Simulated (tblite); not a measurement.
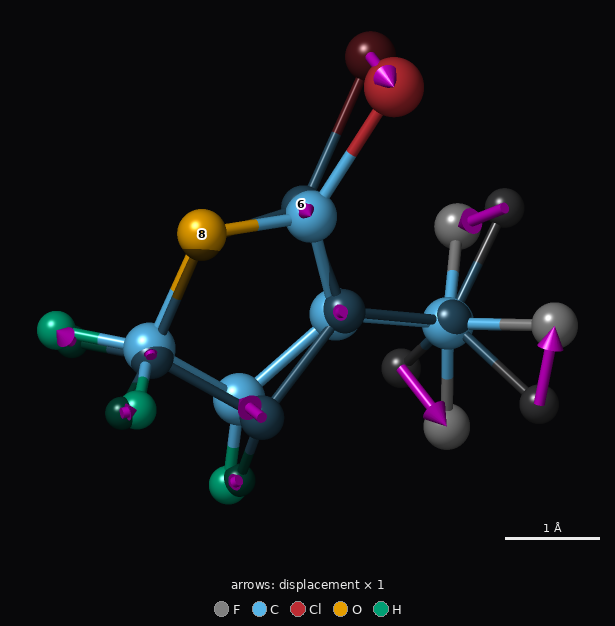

A relaxation of C5H3ClF3O (multiplicity 2). The starting structure is drawn faded, the final one solid; purple arrows show the displacements, at their true length. The two geometries are superimposed by the best rigid fit.

The picture is a ball-and-stick view, seen at a tilt.

All numbers below come from GFN2-xTB geometry optimisation, gas phase (tblite). 

What did the optimiser do to the structure, and how much energy did it gain?

The largest moves after the best rigid fit, 0.88 Å, are those of F atoms. By element the largest moves are F 0.88 Å, Cl 0.71 Å, C 0.53 Å, H 0.28 Å, O 0.07 Å. Among the contacts that change: C–C 1.486 → 1.380 Å, C–Cl 1.776 → 1.680 Å, C–F 1.387 → 1.339 Å, C–C 1.344 → 1.391 Å. Bond angles that change, for instance: C–C–H 113.5° → 128.1°, C–C–H 114.4° → 125.1°, Cl–C–O 126.4° → 118.5°. Groups turn about C–C by about 55°. Over 93 geometry steps the energy falls by 108.4 kJ/mol. The run took 0.59 s on 1 thread of Arm Neoverse V2 (shared host).
